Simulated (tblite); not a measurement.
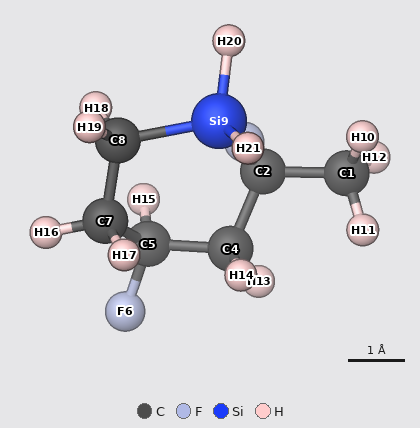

Figure 1. The structure as given in the input (ball-and-stick view, seen at a tilt; atoms are numbered from 1 in the order of the input). Bond lengths as drawn: C–C 1.50 to 1.52 Å, C–F 1.37 to 1.38 Å, C–H 1.10 to 1.13 Å, C–Si 1.85 to 1.87 Å and H–Si 1.47 to 1.49 Å.

# Geometry relaxation of C$_{6}$H$_{12}$F$_{2}$Si (part 1 of 2)

- system: C$_{6}$H$_{12}$F$_{2}$Si
- method: GFN2-xTB geometry optimisation, gas phase (tblite 0.8.0)

It belongs to a series of runs on one base structure; here: C replaced by Si.

**Output**
```
step      E/eV     max force
  0    -820.56593    2.044
  1    -820.73536    0.823
  2    -820.80093    0.594
  3    -820.84623    0.445
  4    -820.88311    0.485
  5    -820.90524    0.366
  6    -820.92276    0.331
  7    -820.93552    0.335
  8    -820.94520    0.238
  9    -820.95148    0.196
 10    -820.95664    0.194
 11    -820.96233    0.240
 12    -820.96737    0.187
 13    -820.97079    0.149
 14    -820.97318    0.108
 15    -820.97565    0.138
 16    -820.97861    0.195
 17    -820.98167    0.197
 18    -820.98448    0.135
 19    -820.98730    0.133
 20    -820.99032    0.145
 21    -820.99315    0.154
 22    -820.99541    0.130
 23    -820.99721    0.106
 24    -820.99877    0.111
 25    -821.00011    0.076
 26    -821.00110    0.065
 27    -821.00181    0.059
 28    -821.00247    0.066
 29    -821.00323    0.066
 30    -821.00413    0.067
 31    -821.00520    0.082
 32    -821.00658    0.106
 33    -821.00855    0.122
 34    -821.01142    0.148
 35    -821.01507    0.157
 36    -821.01887    0.130
 37    -821.02282    0.124
 38    -821.02768    0.153
 39    -821.03289    0.158
 40    -821.03703    0.219
 41    -821.03156    0.279
 42    -821.04201    0.131
 43    -821.04380    0.151
 44    -821.04874    0.149
 45    -821.05150    0.113
 46    -821.05539    0.132
 47    -821.05687    0.214
 48    -821.05922    0.124
 49    -821.06074    0.107
 50    -821.06560    0.097
 51    -821.06723    0.103
 52    -821.06956    0.079
 53    -821.07066    0.077
 54    -821.07107    0.088
 55    -821.07215    0.073
 56    -821.07286    0.077
 57    -821.07415    0.063
 58    -821.07467    0.067
 59    -821.07558    0.071
 60    -821.07637    0.067
 61    -821.07735    0.066
 62    -821.07802    0.056
 63    -821.07860    0.056
 64    -821.07907    0.057
 65    -821.07954    0.049
 66    -821.08005    0.052
 67    -821.08059    0.061
 68    -821.08105    0.045
 69    -821.08139    0.038
 70    -821.08166    0.033
 71    -821.08194    0.039
 72    -821.08230    0.050
 73    -821.08271    0.057
 74    -821.08310    0.049
 75    -821.08340    0.037
 76    -821.08361    0.032
 77    -821.08377    0.025
 78    -821.08390    0.025
 79    -821.08400    0.022
 80    -821.08407    0.018
 81    -821.08412    0.013
 82    -821.08415    0.013
 83    -821.08417    0.012
 84    -821.08419    0.009
```

**Trajectory as extended XYZ (Å, eV, eV/Å), 11 of the 85 frames kept, from step=0 to step=84**
```
21
Properties=species:S:1:pos:R:3:forces:R:3 step=0 energy=-820.56593
C     2.4985    0.5321    0.1034    0.3290   0.2540   0.9430
C     1.0728    0.1808   -0.2808    0.6480  -0.6640   0.5790
F     1.0576   -0.1540   -1.6092    0.0740   0.0760  -1.1690
C     0.5822   -1.0520    0.4623    0.4300  -0.2350   0.6170
C    -0.7706   -1.4618   -0.0999    0.7800   0.2900  -0.6680
F    -0.9669   -2.7973    0.1920   -0.2530   0.1320  -0.3220
C    -1.8831   -0.6080    0.4420   -0.7850  -0.1500   1.0950
C    -1.8446    0.7987   -0.1237   -0.6390  -0.0840  -0.6110
Si   -0.1381    1.5326    0.1028   -0.7430   1.8850   0.2670
H     2.5029    1.5930    0.4025    0.5010  -0.3850  -0.2850
H     2.7557   -0.0589    1.0037    0.2160   0.3250  -0.5500
H     3.2222    0.3385   -0.7009   -0.3900   0.0990   0.3610
H     1.3221   -1.8526    0.3188   -0.3000  -0.0700   0.0230
H     0.5118   -0.8375    1.5478    0.0540  -0.1500  -0.4740
H    -0.6767   -1.2819   -1.2073   -0.4930  -0.9150   0.6270
H    -2.8553   -1.0953    0.2378    0.3550   0.1680   0.0650
H    -1.7627   -0.5383    1.5455   -0.2240  -0.1960  -0.4370
H    -2.0206    0.7000   -1.2248   -0.2780   0.3900   0.8090
H    -2.6219    1.4292    0.3698    0.4430  -0.5240  -0.6950
H    -0.0178    2.6608   -0.8344    0.1590  -0.0900   0.0930
H     0.0238    1.9889    1.5068    0.1150  -0.1580  -0.2700
21
Properties=species:S:1:pos:R:3:forces:R:3 step=8 energy=-820.94520
C     2.5199    0.5533    0.1514    0.1200  -0.0160   0.0220
C     1.0873    0.1988   -0.2465    0.1200  -0.0600   0.1460
F     1.0896   -0.0693   -1.6243    0.0100   0.0780  -0.1150
C     0.6002   -1.0704    0.4533    0.0130  -0.0420   0.0120
C    -0.7662   -1.4719   -0.0967    0.0090   0.0480   0.0060
F    -1.0120   -2.8084    0.1788    0.0070   0.0780   0.1700
C    -1.8924   -0.6137    0.4721   -0.0710   0.0060  -0.0530
C    -1.8657    0.7930   -0.1356   -0.0770  -0.0480  -0.0080
Si   -0.1666    1.6141    0.0876   -0.1960   0.1200   0.0600
H     2.6165    1.6109    0.3924    0.0260  -0.0740   0.0050
H     2.8386   -0.0376    1.0076    0.0030   0.0830  -0.0020
H     3.1910    0.3366   -0.6772   -0.0090  -0.0350   0.0040
H     1.2988   -1.9014    0.3141    0.0010   0.0640  -0.1320
H     0.5357   -0.8645    1.5256   -0.0320  -0.0760  -0.0490
H    -0.7544   -1.4114   -1.1932   -0.0240  -0.0080   0.0290
H    -2.8392   -1.1074    0.2423   -0.0550   0.0160  -0.0170
H    -1.8048   -0.5693    1.5641    0.0290   0.0230  -0.1460
H    -2.0996    0.7284   -1.2022    0.0410  -0.0700   0.0560
H    -2.6621    1.3961    0.3035    0.0600  -0.0400   0.0490
H     0.0281    2.7169   -0.8595    0.0400  -0.0920   0.0950
H     0.0482    1.9942    1.4967   -0.0150   0.0450  -0.1300
21
Properties=species:S:1:pos:R:3:forces:R:3 step=17 energy=-820.98167
C     2.5394    0.5509    0.1680    0.0540  -0.0010  -0.0180
C     1.0978    0.2203   -0.2247    0.0110  -0.0210   0.0670
F     1.0950    0.0059   -1.6182   -0.0130  -0.0040  -0.0230
C     0.6039   -1.0687    0.4247   -0.0010  -0.0700   0.0050
C    -0.7748   -1.4706   -0.0938   -0.0060  -0.0500   0.0180
F    -1.0101   -2.7846    0.2810    0.0160  -0.0650   0.0040
C    -1.9085   -0.6149    0.4584    0.0330   0.0250  -0.0280
C    -1.8808    0.7877   -0.1458    0.0070   0.0220   0.0280
Si   -0.1815    1.6144    0.0999   -0.1330   0.1390   0.0440
H     2.6647    1.6098    0.3812   -0.0240  -0.0100   0.0070
H     2.8676   -0.0206    1.0328   -0.1080   0.0240   0.0220
H     3.1957    0.3012   -0.6621    0.0240  -0.0420  -0.0280
H     1.2974   -1.8887    0.2211    0.0200  -0.0150  -0.0440
H     0.5466   -0.9289    1.5069    0.0760   0.0100  -0.0280
H    -0.7795   -1.4686   -1.1921   -0.0270  -0.0240   0.0370
H    -2.8575   -1.1098    0.2256    0.0650   0.0270   0.0230
H    -1.8143   -0.5671    1.5479   -0.0260   0.0020  -0.0700
H    -2.1189    0.7146   -1.2107    0.0610   0.0350   0.0630
H    -2.6746    1.3792    0.3112    0.0300   0.0410  -0.0360
H     0.0560    2.7031   -0.8450   -0.0110  -0.0080  -0.0190
H     0.0277    2.0525    1.4880   -0.0490  -0.0160  -0.0230
21
Properties=species:S:1:pos:R:3:forces:R:3 step=25 energy=-821.00011
C     2.5336    0.5441    0.1740    0.0250   0.0190   0.0290
C     1.0870    0.2367   -0.2141    0.0200  -0.0410   0.0220
F     1.0686    0.0615   -1.6130   -0.0190   0.0170  -0.0720
C     0.6220   -1.0822    0.3952   -0.0450  -0.0350  -0.0040
C    -0.7711   -1.4885   -0.0790   -0.0470   0.0050  -0.0130
F    -0.9992   -2.7883    0.3545   -0.0180   0.0100   0.0100
C    -1.9010   -0.6102    0.4511   -0.0020   0.0370   0.0160
C    -1.8731    0.7982   -0.1428    0.0250  -0.0010  -0.0210
Si   -0.1880    1.6388    0.1209   -0.0460   0.0480   0.0220
H     2.6829    1.6045    0.3572   -0.0050   0.0360  -0.0370
H     2.8165   -0.0016    1.0699   -0.0130   0.0150   0.0200
H     3.1989    0.2443   -0.6342   -0.0330  -0.0390   0.0300
H     1.3141   -1.8846    0.1192   -0.0020   0.0300   0.0200
H     0.6141   -0.9880    1.4836    0.0230  -0.0130  -0.0250
H    -0.8036   -1.5383   -1.1747    0.0250   0.0260  -0.0140
H    -2.8489   -1.1007    0.2083    0.0360   0.0120   0.0210
H    -1.8242   -0.5592    1.5398    0.0080  -0.0140   0.0080
H    -2.0885    0.7382   -1.2114    0.0140  -0.0180   0.0060
H    -2.6749    1.3915    0.3008    0.0360  -0.0540  -0.0200
H     0.0577    2.6985   -0.8579   -0.0070  -0.0100   0.0430
H    -0.0318    2.1023    1.5069    0.0230  -0.0300  -0.0420
21
Properties=species:S:1:pos:R:3:forces:R:3 step=34 energy=-821.01142
C     2.5109    0.5462    0.1831    0.0970   0.0050   0.0200
C     1.0705    0.2465   -0.2127    0.0350  -0.0910   0.0160
F     1.0484    0.1152   -1.6161    0.0010  -0.0430  -0.0900
C     0.6303   -1.0939    0.3683   -0.0760  -0.0750   0.0190
C    -0.7706   -1.4980   -0.0778   -0.1040   0.0310  -0.0120
F    -1.0285   -2.7846    0.3793    0.1350  -0.0090  -0.0600
C    -1.8808   -0.6049    0.4589   -0.0940   0.0620   0.0170
C    -1.8554    0.7916   -0.1552   -0.0180   0.0520   0.0140
Si   -0.1893    1.6518    0.1376   -0.0590   0.0520   0.0420
H     2.6818    1.6157    0.2704    0.0560   0.0060  -0.0560
H     2.7513    0.0757    1.1326   -0.0150   0.0610   0.0210
H     3.1812    0.1444   -0.5749    0.0210   0.0080   0.0250
H     1.3218   -1.8831    0.0563    0.0190   0.0380   0.0010
H     0.6545   -1.0278    1.4575   -0.0110  -0.0070   0.0130
H    -0.8125   -1.5501   -1.1733   -0.0170  -0.0420   0.0010
H    -2.8369   -1.0830    0.2327   -0.0160  -0.0650  -0.0140
H    -1.7993   -0.5527    1.5474    0.0590   0.0390  -0.0040
H    -2.0469    0.7109   -1.2282    0.0110   0.0060   0.0530
H    -2.6735    1.3733    0.2685   -0.0140   0.0220  -0.0380
H     0.0539    2.7262   -0.8266    0.0040  -0.0320   0.0480
H    -0.0196    2.0976    1.5263   -0.0130  -0.0180  -0.0160
21
Properties=species:S:1:pos:R:3:forces:R:3 step=42 energy=-821.04201
C     2.4933    0.5539    0.1890    0.0680   0.0230  -0.0240
C     1.0568    0.2514   -0.2204    0.0810  -0.0530   0.0330
F     1.0394    0.1406   -1.6261    0.0200   0.0160  -0.0200
C     0.6218   -1.1028    0.3302    0.0560  -0.0470   0.0290
C    -0.7872   -1.5001   -0.0937    0.0410   0.0070  -0.0070
F    -1.0080   -2.7976    0.3506   -0.0410   0.0370   0.0250
C    -1.8752   -0.5977    0.4803    0.0030  -0.0170   0.0010
C    -1.8527    0.7878   -0.1615   -0.0090  -0.0180  -0.0460
Si   -0.1976    1.6509    0.1796    0.0110   0.0220   0.0000
H     2.7177    1.6106    0.0556    0.0140  -0.0480  -0.0080
H     2.6480    0.2886    1.2340   -0.0150   0.0720  -0.1080
H     3.1840   -0.0205   -0.4298   -0.0420  -0.0180   0.0850
H     1.3143   -1.8741   -0.0178    0.0100  -0.0330  -0.0390
H     0.6707   -1.0850    1.4205   -0.0240   0.0580   0.0150
H    -0.8541   -1.5559   -1.1877   -0.0280   0.0570  -0.0050
H    -2.8374   -1.0846    0.3036   -0.0230   0.0130   0.0320
H    -1.7272   -0.5114    1.5590   -0.0570  -0.0600   0.0250
H    -1.9811    0.6648   -1.2376   -0.0030   0.0490  -0.0640
H    -2.7026    1.3767    0.1824    0.0260  -0.0380   0.0770
H     0.0518    2.7664   -0.7292   -0.0040   0.0110  -0.0310
H     0.0164    2.0549    1.5733   -0.0860  -0.0340   0.0300
21
Properties=species:S:1:pos:R:3:forces:R:3 step=50 energy=-821.06560
C     2.4928    0.5605    0.1858    0.0960   0.0090   0.0130
C     1.0619    0.2532   -0.2294    0.0770  -0.0560   0.0140
F     1.0514    0.1694   -1.6358   -0.0060   0.0040  -0.0340
C     0.6275   -1.1121    0.2989    0.0280  -0.0180   0.0430
C    -0.7948   -1.4967   -0.1000    0.0500  -0.0130  -0.0260
F    -1.0151   -2.7955    0.3389   -0.0110   0.0120   0.0020
C    -1.8698   -0.5948    0.4921    0.0200  -0.0150   0.0060
C    -1.8429    0.7817   -0.1691   -0.0480  -0.0140  -0.0030
Si   -0.1936    1.6448    0.2028   -0.0700  -0.0010  -0.0020
H     2.7771    1.5606   -0.1353   -0.0250  -0.0310  -0.0350
H     2.5813    0.5104    1.2686   -0.0030  -0.0110  -0.0500
H     3.1858   -0.1521   -0.2646   -0.0660   0.0140   0.0610
H     1.3078   -1.8854   -0.0774   -0.0450   0.0590   0.0190
H     0.6913   -1.1070    1.3894    0.0220   0.0110  -0.0100
H    -0.8914   -1.5339   -1.1917    0.0260  -0.0160  -0.0390
H    -2.8387   -1.0816    0.3498    0.0100   0.0320  -0.0530
H    -1.7032   -0.5050    1.5678   -0.0260   0.0030   0.0280
H    -1.9485    0.6587   -1.2496   -0.0340  -0.0020   0.0250
H    -2.7031    1.3603    0.1623    0.0180   0.0490   0.0480
H     0.0503    2.7910   -0.6688    0.0120   0.0000  -0.0120
H    -0.0352    1.9905    1.6197   -0.0250  -0.0140   0.0030
```

The GFN2-xTB geometry optimisation behind this (21 atoms in its input) needed 0.75 s of wall time on one thread of Arm Neoverse V1, with a peak memory of 0.18 GiB. The host was shared, so the time is rough.
